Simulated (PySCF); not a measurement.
```xyz
19

C    -1.5764   -1.2240   -0.3726
C    -0.7894   -0.0255    0.1474
C    -1.6160    1.2477   -0.0009
P     0.8205    0.1485   -0.8108
C     1.6661    1.3758    0.2928
C     1.6890   -1.3589   -0.1701
H    -2.5298   -1.3060    0.1484
H    -1.7754   -1.1091   -1.4367
H    -1.0276   -2.1511   -0.2241
H    -0.5489   -0.1814    1.2078
H    -2.5771    1.1371    0.5002
H    -1.8002    1.4544   -1.0540
H    -1.1028    2.1033    0.4326
H     1.2709    2.3720    0.1080
H     1.5396    1.1205    1.3447
H     2.7267    1.3823    0.0473
H     1.3175   -2.2450   -0.6794
H     2.7501   -1.2608   -0.3931
H     1.5534   -1.4706    0.9051
```

Geometry: GFN2-xTB.

Level of theory: PBE0/pcSseg-1, SCF density, gas phase, non-relativistic (PySCF 2.14.0).

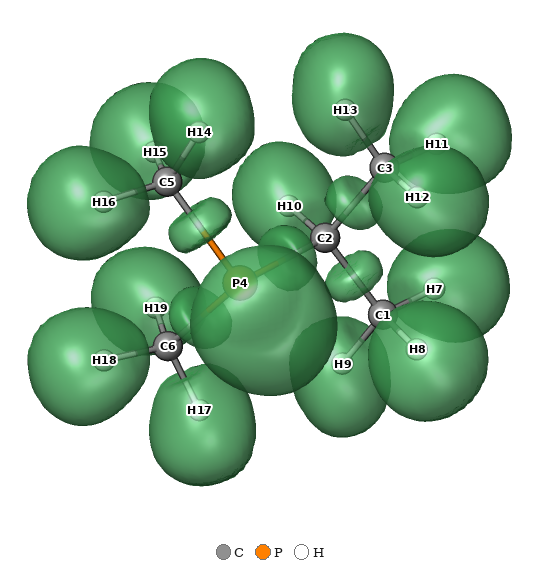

C5H13P. Isosurface of the ELF at 0.8 (green), seen at a tilt. Core shells and regions of very low density are left out.

Question: What do the ELF domains correspond to?

Answer: The ELF exceeds this value in two regions between bonded C–C atoms (shared pairs), three regions between bonded C–P atoms (shared pairs), 13 regions around hydrogen nuclei and one lobe on P, pointing away from the bonds (lone pairs).

Values along some short contacts:
C–C (1.53 Å): the ELF peaks at about 0.95 between the atoms: localised, covalent bonding. C–P (1.85 Å): the ELF peaks at about 0.95 between the atoms, as expected for a covalent bond.

Time and hardware: a run of the PBE0/pcSseg-1 NMR shielding calculation behind this (19 atoms in its input) took 28 s on one thread of Arm Neoverse V1, with a peak memory of 0.79 GiB. The host was shared with other jobs, which can slow a run.
